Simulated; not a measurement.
# Run report: NbSi₃C₃, band-structure calculation

NbSi₃C₃ (R3m, 7 atoms in the cell), computed with DFT PBE, scalar-relativistic, plane waves, PAW, no spin polarisation.

The structure was made by a generator, so it may or may not be a known phase. Figures and captions count atoms from 1; the log counts them from 0 in places.

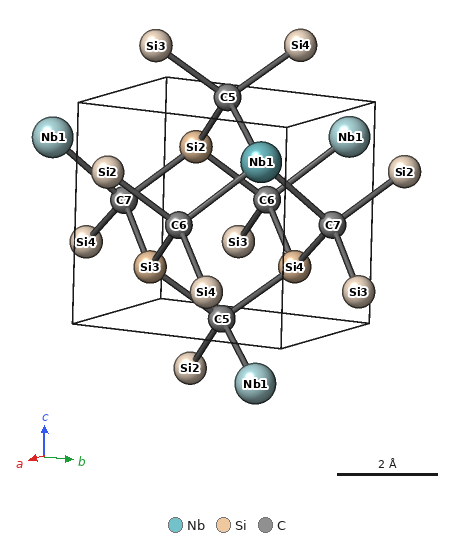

*The structure as given in the input (ball-and-stick view of the cell of the calculation, seen slightly off an axis; neighbours outside the cell are drawn fainter; atoms are numbered from 1 in the order of the input). An atom can appear more than once, as a periodic image.*

Near neighbours in the periodic cell (some may lie outside the picture): Nb has 3 C at 2.13 Å; Si has 3 C at 1.87 to 1.90 Å; C has 1 Nb at 2.13 Å and 3 Si at 1.87 to 1.90 Å.

Results in brief

```csv
quantity,value
outcome,converged
space group (tolerance 0.01 Å),R3m (160)
electrons treated,37
free energy,−7210.5486 eV
Fermi energy,10.662 eV
gap on the k-point mesh,none (metallic)
pressure,−0.01 GPa
largest force (length of the vector),0.005 eV/Å
hardware,"1 thread of Arm Neoverse N1, 60 GiB of memory available, shared host"
wall time,7.3 min
peak memory,0.88 GiB
```

The input
```yaml
crystal:
  lattice:
    - [3.2631291101, 1.8839684701, 2.4029878348]
    - [-3.2631291101, 1.8839684701, 2.4029878348]
    - [0.0, -3.7679369402, 2.4029878348]
  atoms:
    - { symbol: Nb, position: [0.796593048, 0.796593048, 0.796593048] }
    - { symbol: Si, position: [0.2567483805, 0.2567483805, 0.7439184252] }
    - { symbol: Si, position: [0.7439184252, 0.2567483805, 0.2567483805] }
    - { symbol: Si, position: [0.2567483805, 0.7439184252, 0.2567483805] }
    - { symbol: C, position: [0.5057274465, 0.5057274465, 0.0235368428] }
    - { symbol: C, position: [0.0235368428, 0.5057274465, 0.5057274465] }
    - { symbol: C, position: [0.5057274465, 0.0235368428, 0.5057274465] }
basis:
  ecutwfc: 420
kpoints:
  mp_grid: { grid: [12, 12, 12] }
  band_path:
    path:
      - [[0.0, 0.0, 0.0], [0.5, 0.0, 0.0], [0.5, -0.5, 0.5], [0.43781356, -0.56218644, 0.43781356]]
      - [[0.43781356, 0.43781356, 0.43781356], [0.0, 0.0, 0.0], [0.5, -0.5, 0.0]]
    npoints: 14
hamiltonian:
  xc: pbe
scf:
  occupations: { method: gaussian, width: 0.1 }
  n_extra_bands: 17
output:
  forces: true
  stress: true
  eigenvalues: true
  populations: true
  dos: { projected: true, de: 0.02, nscf_kmesh: { grid: [15, 15, 15] } }
  bader: true
  write_density: true
  write_potential: true
  elf: true
  volumetric_format: npy
```

Command:
```bash
dft run input.yaml --threads 1 --pin off --max-ram 2560MiB --backend cpu --events-out ev --progress --plain --runs-dir out
```

The program's output
```
scf.n_extra_bands = 17 over 19 filled bands (N_el = 37.0): the run solves 36 bands
Engine: dft, aarch64-unknown-linux-gnu
Pseudopotentials: kind: paw
Pseudopotential: Nb, paw, valence charge 13, recommended cutoff 420 eV (normal), Nb.paw
Pseudopotential: Si, paw, valence charge 4, recommended cutoff 420 eV (normal), Si.paw
Pseudopotential: C, paw, valence charge 4, recommended cutoff 420 eV (normal), C.paw
Functional definition: PBE
  parameter kappa = 0.804
  parameter beta = 0.06672455060314922
  exchange = pbe_x(kappa = kappa, mu = beta*pi^2/3)
  correlation = pbe_c(beta = beta)
Crystal: 7 atoms, lattice volume = 88.636 Å³
Basis set: ecut = 420 eV, 1737 PW (Γ), exchange–correlation on 60×60×60 points (8 copies of the dense FFT grid, shifted against one another)
Bands: 36, of which v1, the nominal top of the filled ones, is band 19 counted from 1 (18 counted from 0)
Symmetry: 6 space group operations
Space group: R3m (ITA 160), of the structure as read, at distance tolerance 4.5e-5 Å
k-points: 189 of 1728 (time reversal used)
Non-local potential: Nb, projectors of the file, l = 0: 3, l = 1: 2, l = 2: 2, l = 3: 1
Non-local potential: Si, projectors of the file, l = 0: 2, l = 1: 2, l = 2: 2
Non-local potential: C, projectors of the file, l = 0: 2, l = 1: 2, l = 2: 1
PAW form: soft (Blöchl's): semilocal exchange-correlation on the pseudo side does not see the compensation charge
PAW one-centre angular grid: Nb, 590 points (default); XC on 64 Gauss nodes
PAW one-centre angular grid: Si, 110 points (default); XC on 64 Gauss nodes
PAW one-centre angular grid: C, 110 points (default); XC on 64 Gauss nodes
Initial density: superposition of atomic densities (neutral atoms: chi_scale 0, normalization atom), corrected by the library's trained network
Initial wavefunctions: pseudopotential atomic-orbital guess
Functional: x = pbe(κ = 0.804, μ = 0.2195149727645171), c = pbe(β = 0.06672455060314922)
SCF iter   1: F=—  HF=-7210.564264 eV  |F-HF|=—  |Δ(HF+E_count)|=         —  Δρ=8.27e-3  dr2=7.60e-2  ethr=1.77e-3  ⟨swp⟩=5.0  Hψ=31705  notcnv=0  defer=1009
preconditioner: auto → Kerker (q_TF=auto, 2.359 Å⁻¹)  [metal: Δε(μ)=0.010 eV  Ē_g=12.037 eV  σ=0.100 eV  W_gap=0.05  n_scr=18 (ndim 8)  ℏωp=21.2 eV  f_vac=0.000  D(μ)=2.64/eV (n_scr^D=18)]
SCF iter   2: F=—  HF=-7210.554927 eV  |F-HF|=—  |Δ(HF+E_count)|=   9.34e-3  Δρ=5.00e-3  dr2=3.32e-2  ethr=2.05e-4  ⟨swp⟩=1.0  Hψ=8316  notcnv=0  defer=1153
SCF iter   3: F=—  HF=-7210.548604 eV  |F-HF|=—  |Δ(HF+E_count)|=   6.32e-3  Δρ=6.49e-4  dr2=4.87e-4  ethr=8.97e-5  ⟨swp⟩=2.4  Hψ=6656  notcnv=0  defer=1153
SCF iter   4: F=—  HF=-7210.548581 eV  |F-HF|=—  |Δ(HF+E_count)|=   2.31e-5  Δρ=2.06e-4  dr2=6.59e-5  ethr=1.32e-6  ⟨swp⟩=2.7  Hψ=7801  notcnv=0  defer=1153
SCF iter   5: F=—  HF=-7210.548574 eV  |F-HF|=—  |Δ(HF+E_count)|=   7.11e-6  Δρ=4.32e-5  dr2=2.55e-6  ethr=1.78e-7  ⟨swp⟩=2.3  Hψ=6587  notcnv=0  defer=1153
SCF iter   6: F=—  HF=-7210.548574 eV  |F-HF|=—  |Δ(HF+E_count)|=   1.95e-7  Δρ=1.01e-5  dr2=1.34e-7  ethr=6.90e-9  ⟨swp⟩=2.4  Hψ=7023  notcnv=0  defer=1153
SCF iter   7: F=-7210.548574 eV  HF=-7210.548574 eV  |F-HF|=2.34e-10  |Δ(HF+E_count)|=   2.78e-8  Δρ=2.14e-6  dr2=5.80e-9  ethr=2.70e-10  ⟨swp⟩=14.1  Hψ=47284  notcnv=0
SCF 1 converged in 7 iterations: F = -7210.548574 eV  dr2 = 5.80e-9
  greatest PAW one-centre occupation: 0.998 electrons in one spin orbital (limit 2), on the Nb atom at site 0 (counted from 0), in its partial waves of l = 0
```

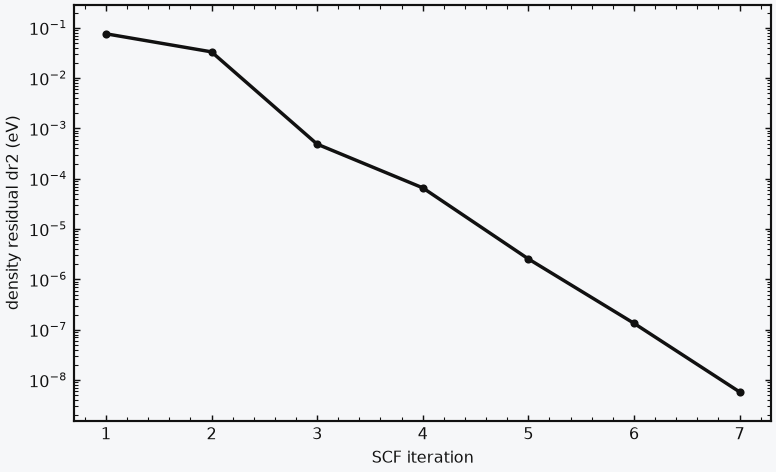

*Convergence of the self-consistent field: density residual dr2 against the SCF iteration.*

The residual falls at every step.

```
NSCF: frozen V_eff on 72 k-points
NSCF: frozen V_eff on 344 k-points
SCF converged after 7 iterations
Free energy (F): -7210.548574 eV
Harris-Foulkes:  -7210.548574 eV  (|F-HF|=2.34e-10)
Internal energy: -7210.534985 eV  (E = F + TS)
E sigma→0 (E₀):  -7210.541780 eV
Entropy (-TS):   -0.013590 eV (-1.941 meV/atom)
Fermi energy:    10.661902 eV
--- Per-component energies (eV) ---
  E_band       = -71.704771
  E_kinetic    = 788.797703
  E_local      = -1416.237368  (includes V_loc(G=0)·N_el)
  E_nonlocal   = 275.191227
  E_hartree    = 474.454633
  E_xc         = -487.794996
  E_vxc        = -535.274843  (∫ρ·V_xc dr)
  E_paw        = -4907.809433  (= ΣΔE_a)
  E_vpaw       = -133.090141  (= ΣTr[D̂ρ^β])
  E_aug_tail   = 0.000043  (compensation charges beyond the density's cutoff)
  E_ewald      = -1937.136793
  E_smearing   = -0.013590  (= −TS)
  E_closure    = -0.000000  (closes the sum)
  Σ components = -7210.548574   (vs F -7210.548574, Δ=0.00e0)
--- Forces (eV/Å), atoms counted from 1 ---
  atom   1  Nb     0.00000000     0.00000000     0.00477336
  atom   2  Si    -0.00000000    -0.00261501     0.00158313
  atom   3  Si     0.00226467     0.00130751     0.00158313
  atom   4  Si    -0.00226467     0.00130751     0.00158313
  atom   5  C      0.00000000    -0.00122412    -0.00316335
  atom   6  C      0.00106012     0.00061206    -0.00316335
  atom   7  C     -0.00106012     0.00061206    -0.00316335
  max |Σ_I F_I| component: 3.27e-5 eV/Å
--- Stress (GPa, compression-positive) ---
        0.010448       0.000000       0.000000
        0.000000       0.010448      -0.000000
        0.000000      -0.000000      -0.043488
  P = ⅓ Tr σ = -0.0075 GPa (-0.075 kbar)
--- Band table (eV; the first three rows and the last of 189) ---
  k-point 0: bands = ["-44.6578", "-20.7974", "-20.7974", "-20.6969", "-4.1804", "-0.2054", "-0.2054", "2.3532", "2.3532", "5.9253", "6.2386", "6.5990", "7.0389", "7.0389", "7.8727", "7.8727", "8.8981", "10.3384", "10.3384", "10.5050", "11.0283", "11.0283", "13.1596", "13.1596", "15.6102", "17.0042", "17.0615", "17.0615", "18.4094", "18.9236", "18.9236", "19.2056", "19.2056", "21.8372", "22.7901", "22.9007"]
  k-point 1: bands = ["-44.6578", "-20.7980", "-20.7974", "-20.6971", "-4.1409", "-0.3414", "-0.2046", "2.3860", "2.4768", "5.8349", "6.0411", "6.7715", "7.0501", "7.0615", "7.7805", "7.9017", "8.8244", "10.2249", "10.2492", "10.6284", "11.0616", "11.2709", "13.2042", "13.3157", "15.6478", "16.8987", "17.0247", "17.1596", "18.4359", "18.5971", "18.8891", "19.1459", "19.6147", "21.7675", "22.7562", "22.9160"]
  k-point 2: bands = ["-44.6578", "-20.7995", "-20.7971", "-20.6976", "-4.0240", "-0.6838", "-0.2024", "2.4805", "2.7854", "5.6397", "5.7844", "6.8953", "6.9503", "7.0633", "7.6563", "7.9928", "8.7272", "10.0537", "10.1425", "10.8300", "11.2282", "11.7290", "13.3241", "13.6998", "15.7704", "16.6199", "16.8969", "17.3920", "18.2427", "18.3973", "18.9619", "19.1012", "20.1036", "21.6090", "22.3446", "23.1132"]
  k-point 188: bands = ["-44.6571", "-20.8064", "-20.8064", "-20.7037", "-2.0277", "-2.0277", "-0.9264", "1.9095", "2.7725", "2.7725", "4.9984", "6.8273", "8.1140", "8.1140", "8.4820", "8.5910", "8.5910", "10.9673", "10.9673", "11.9673", "12.4546", "12.4546", "14.9149", "14.9149", "16.3199", "16.5468", "17.2087", "17.2087", "17.7665", "17.7665", "18.5186", "19.2918", "19.2918", "19.7132", "21.4615", "21.4615"]
--- Löwdin populations: 7 sites ---
  site symbol       q [e]
     0     Nb     12.2087
     1     Si      3.2894
     2     Si      3.2894
     3     Si      3.2894
     4      C      4.8712
     5      C      4.8712
     6      C      4.8712
  spilling = 0.008369 (of n_electrons = 37.000000)
--- Bader charges: 7 sites ---
  site symbol  charge [e]  shift [e]
     0     Nb      1.5711     0.0004
     1     Si      1.8779     0.0133
     2     Si      1.8780     0.0133
     3     Si      1.8779     0.0133
     4      C     -2.4016     0.0134
     5      C     -2.4017     0.0134
     6      C     -2.4016     0.0134
  estimated error of the sums over rays = 5.3e-4 e
```

File bader_charges.tsv
```
# site	symbol	x_ang	y_ang	z_ang	partial_charge_e	electrons	volume_ang3	relative_density_drop	shared_charge_e	partial_wave_shift_e
# quadrature_error_electrons = 5.3e-4
0	Nb	0.0000	0.0000	5.7426	1.57112	39.42888	14.06	-	1.57112	0.00036
1	Si	0.0000	-1.8356	3.0216	1.87794	12.12206	9.30	-	1.87794	0.01327
2	Si	1.5897	0.9178	3.0216	1.87795	12.12205	9.30	-	1.87795	0.01327
3	Si	-1.5897	0.9178	3.0216	1.87793	12.12207	9.30	-	1.87793	0.01327
4	C	0.0000	1.8169	2.4871	-2.40164	8.40164	15.55	-	-2.40164	0.01339
5	C	-1.5735	-0.9084	2.4871	-2.40168	8.40168	15.56	-	-2.40168	0.01339
6	C	1.5735	-0.9084	2.4871	-2.40163	8.40163	15.55	-	-2.40163	0.01339
```

File populations.tsv
```
# site	symbol	l	j	q
# orbitals = lowdin
# n_electrons = 37.000000
# spilling = 0.008369
0	Nb	0_4S	-	1.918013
0	Nb	0_5S	-	0.541539
0	Nb	1_4P	-	5.964969
0	Nb	2_4D	-	3.784140
1	Si	0_3S	-	1.054825
1	Si	1_3P	-	2.234576
2	Si	0_3S	-	1.054825
2	Si	1_3P	-	2.234576
3	Si	0_3S	-	1.054825
3	Si	1_3P	-	2.234576
4	C	0_2S	-	1.229040
4	C	1_2P	-	3.642126
5	C	0_2S	-	1.229040
5	C	1_2P	-	3.642126
6	C	0_2S	-	1.229040
6	C	1_2P	-	3.642126
```

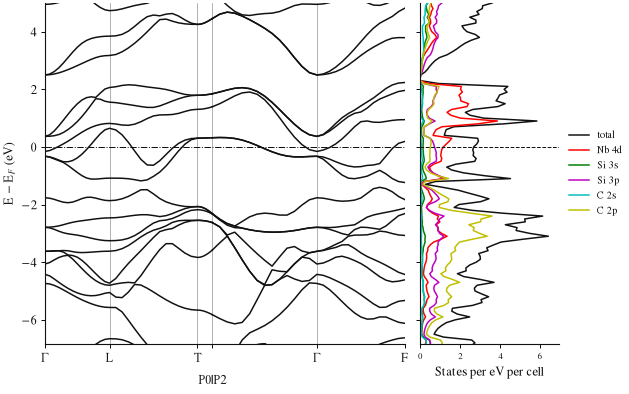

*Band structure along Γ–L–T–P0|P2–Γ–F and density of states (projected on Löwdin-orthogonalised atomic shells), with energies from the Fermi level.*

Bands cross the Fermi level: a metal at this level of theory.

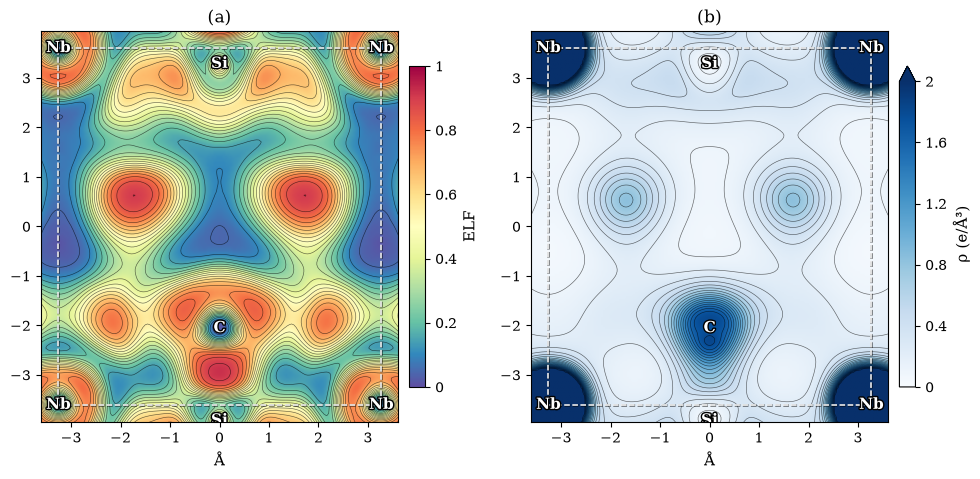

*(a) ELF; (b) valence charge density (pseudo) on the (100) plane of the conventional cell.*

Si–C (1.87 Å): the density is about 0.89 e/Å³ at the midpoint; the ELF peaks at about 0.90 between the atoms (localised, shared-pair bonding). Away from the nuclei the density in this plane falls to 0.04 e/Å³ at its lowest. The strong features right at Nb lie inside the PAW spheres (semicore, d or f shells) and say nothing about bonding. The fields are those of the smooth PAW valence density.

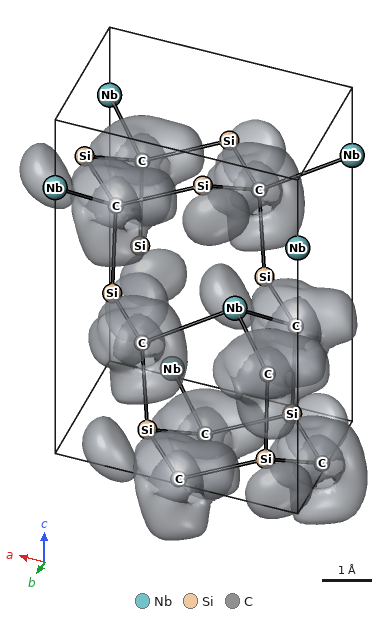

*Isosurface of the ELF at 0.7 (grey), seen at an oblique angle. Core shells and regions of very low density are left out. Sticks mark near contacts. The outline is the cell set on symmetry axes.*

Along the contacts the grid gives the following. Nb–C (2.13 Å): the ELF is about 0.40 at the midpoint.
